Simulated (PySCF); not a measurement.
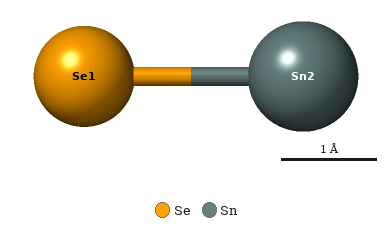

Figure 1. The structure (ball-and-stick view, seen on its broad side; atoms are numbered from 1 in the order of the input). Sticks mark near contacts. Bond lengths as drawn: Se–Sn 2.30 Å.

# Excited-state calculation of SnSe

SnSe, SMILES [Se][Sn], computed with ADC(2)/def2-TZVP, RHF, core potentials def2-svp (PySCF 2.14.0).

The geometry was optimised with wB97/cc-pVDZ-PP.

Input (run.py):
```python
from pyscf import gto, scf, adc

molecule = gto.M(
    atom='mol.xyz',
    ecp={'Sn': 'def2-svp'},
    max_memory=1860,
    basis='def2-tzvp',
    charge=0,
    verbose=4,
    spin=0,
)

mf = scf.RHF(molecule)
mf.kernel()

myadc = adc.ADC(mf, frozen=13)
myadc.method = 'adc(2)'

myadc.method_type = 'ee'
e, vec, osc, x = myadc.kernel(nroots=8)

roots = e * 27.211386
print('root  energy (eV)  strength')
for i, (w, f) in enumerate(zip(roots, osc), 1):
    print('%3d %10.4f %10.5f' % (i, w, f))
```

File mol.xyz:
```
2

Se    -0.000935     0.012692     0.019832
Sn    -0.008112     0.014278     2.324779
```

Run on 1 thread of Intel Xeon @ 2.50GHz (Skylake/Cascade Lake), 189 GiB of memory available, shared host.

Launch command:
```bash
OMP_NUM_THREADS=1 python run.py
```

Output:
```
PySCF version 2.14.0

[INPUT] num. atoms = 2
[INPUT] num. electrons = 56
[INPUT] charge = 0
[INPUT] spin (= nelec alpha-beta = 2S) = 0
[INPUT] symmetry False subgroup None
[INPUT] Mole.unit = angstrom
[INPUT] Symbol           X                Y                Z      unit          X                Y                Z       unit  Magmom
[INPUT]  1 Se    -0.000935000000   0.012692000000   0.019832000000 AA   -0.001766893926   0.023984403973   0.037477048502 Bohr   0.0
[INPUT]  2 Sn    -0.008112000000   0.014278000000   2.324779000000 AA   -0.015329458322   0.026981509607   4.393195610140 Bohr   0.0

nuclear repulsion = 171.727393839704
number of shells = 32
number of NR pGTOs = 194
number of NR cGTOs = 98
basis = def2-tzvp
ecp = {'Sn': 'def2-svp'}

******** <class 'pyscf.scf.hf.RHF'> ********
method = RHF
initial guess = minao
damping factor = 0
level_shift factor = 0
DIIS = <class 'pyscf.scf.diis.CDIIS'>
diis_start_cycle = 1
diis_space = 8
diis_damp = 0
SCF conv_tol = 1e-09
SCF conv_tol_grad = None
SCF max_cycles = 50
direct_scf = True
direct_scf_tol = 1e-13
Set gradient conv threshold to 3.16228e-05
Initial guess from minao.
init E= -2574.98587991765
  HOMO = -0.637876248502536  LUMO = -0.453108037088981  gap/eV = 5.02780
cycle= 1 E= -2612.38746693483  delta_E= -37.4  |g|= 2.29  |ddm|=   31
  HOMO = -0.164240099348959  LUMO = 0.0838688337487382  gap/eV = 6.75139
cycle= 2 E= -2612.81053146467  delta_E= -0.423  |g|= 1.49  |ddm|= 5.17
  HOMO = -0.286980437410229  LUMO = -0.000640122946937934  gap/eV = 7.79172
cycle= 3 E= -2613.24192147434  delta_E= -0.431  |g|= 0.214  |ddm|= 2.11
  HOMO = -0.343191484179767  LUMO = -0.000748871313066764  gap/eV = 9.31834
cycle= 4 E= -2613.25130413961  delta_E= -0.00938  |g|= 0.0908  |ddm|= 0.248
  HOMO = -0.334770802892848  LUMO = 0.000721048406903137  gap/eV = 9.12920
cycle= 5 E= -2613.25268190707  delta_E= -0.00138  |g|= 0.0156  |ddm|= 0.109
  HOMO = -0.335873053393298  LUMO = 0.000663001464853208  gap/eV = 9.15761
cycle= 6 E= -2613.25296684882  delta_E= -0.000285  |g|= 0.00505  |ddm|= 0.0744
  HOMO = -0.335469494936798  LUMO = 0.000858909990189304  gap/eV = 9.15196
cycle= 7 E= -2613.25300269129  delta_E= -3.58e-05  |g|= 0.00253  |ddm|= 0.0196
  HOMO = -0.335543156346241  LUMO = 0.00080668584875769  gap/eV = 9.15255
cycle= 8 E= -2613.25301072788  delta_E= -8.04e-06  |g|= 0.000652  |ddm|= 0.00988
  HOMO = -0.335580009113045  LUMO = 0.000797878495017735  gap/eV = 9.15331
cycle= 9 E= -2613.25301125778  delta_E= -5.3e-07  |g|= 0.000103  |ddm|= 0.00254
  HOMO = -0.335588915289158  LUMO = 0.000797755044488135  gap/eV = 9.15355
cycle= 10 E= -2613.25301126671  delta_E= -8.92e-09  |g|= 4.23e-05  |ddm|= 0.000355
  HOMO = -0.335580175563855  LUMO = 0.000793024788967136  gap/eV = 9.15318
cycle= 11 E= -2613.2530112675  delta_E= -7.9e-10  |g|= 7.04e-06  |ddm|= 0.000115
  HOMO = -0.335581061978825  LUMO = 0.000792396878570461  gap/eV = 9.15319
```

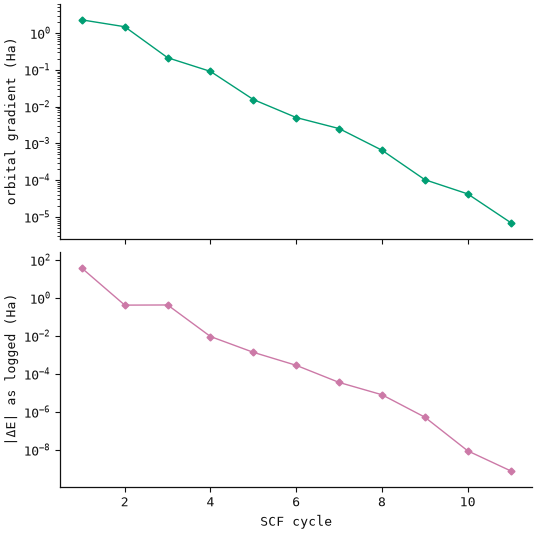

Figure 2. Convergence of the self-consistent field: orbital gradient and size of the energy change against the SCF cycle. The residual falls at every step.

```
Extra cycle  E= -2613.25301126753  delta_E= -3.64e-11  |g|= 2.93e-06  |ddm|= 2.52e-05
converged SCF energy = -2613.25301126753

******** <class 'pyscf.adc.radc.RADC'> ********
******** ADC Orbital Information ********
Number of Frozen Occupied Orbitals: 13
Number of Frozen Virtual Orbitals: 0
Number of Active Occupied Orbitals: 15
Number of Active Virtual Orbitals: 70
*****************************************
Reference correlation energy (doubles): -0.56428787
MP2 correlation energy of reference state (a.u.) = -0.56428787

******** <class 'pyscf.adc.radc_ee.RADCEE'> ********
max_space = 12
max_cycle = 50
conv_tol = 1e-08

*************************************************************
        ADC calculation summary (singlet states only)
*************************************************************
adc(2) root 0  |  Energy (Eh) =   0.1131285480  |  Energy (eV) =   3.07838459  |  Osc. strength = 0.00000000  |  conv = True
adc(2) root 1  |  Energy (Eh) =   0.1156636397  |  Energy (eV) =   3.14736795  |  Osc. strength = 0.00000000  |  conv = True
adc(2) root 2  |  Energy (Eh) =   0.1156636767  |  Energy (eV) =   3.14736895  |  Osc. strength = 0.00000000  |  conv = True
adc(2) root 3  |  Energy (Eh) =   0.1270713613  |  Energy (eV) =   3.45778787  |  Osc. strength = 0.01082765  |  conv = True
adc(2) root 4  |  Energy (Eh) =   0.1270713613  |  Energy (eV) =   3.45778787  |  Osc. strength = 0.01082765  |  conv = True
adc(2) root 5  |  Energy (Eh) =   0.1500840233  |  Energy (eV) =   4.08399429  |  Osc. strength = 0.35006025  |  conv = True
adc(2) root 6  |  Energy (Eh) =   0.2298830571  |  Energy (eV) =   6.25543661  |  Osc. strength = 0.04368207  |  conv = True
adc(2) root 7  |  Energy (Eh) =   0.2298830571  |  Energy (eV) =   6.25543661  |  Osc. strength = 0.04368207  |  conv = True
root  energy (eV)  strength
  1     3.0784    0.00000
  2     3.1474    0.00000
  3     3.1474    0.00000
  4     3.4578    0.01083
  5     3.4578    0.01083
  6     4.0840    0.35006
  7     6.2554    0.04368
  8     6.2554    0.04368
```

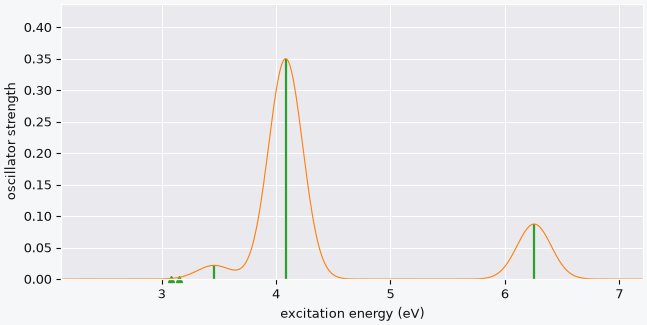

Figure 3. Computed excitations as sticks (degenerate states added up, dark ones marked on the axis), with a Gaussian envelope of 0.35 eV full width at half maximum, scaled to the tallest. Of the 8 states the lowest lies at 3.08 eV (f = 0.000); the strongest line is at 4.08 eV, or 304 nm (f = 0.350).

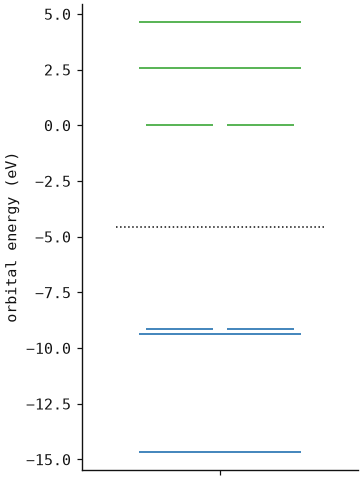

Figure 4. Orbital energies near the frontier (SCF reference); the dotted line parts filled from empty levels, and levels within 0.02 eV of each other stand side by side. Highest filled −9.13 eV, lowest empty 0.02 eV, 9.15 eV apart.

Key numbers:

- outcome: converged
- SCF energy: −2613.253011 hartree
- correlation energy: −0.564288 hartree
- basis functions: 98
- HOMO of the SCF reference: −9.13 eV
- LUMO of the SCF reference: 0.02 eV
- lowest excitation: 3.08 eV
- wall time: 3.2 min
- peak memory: 1.6 GiB
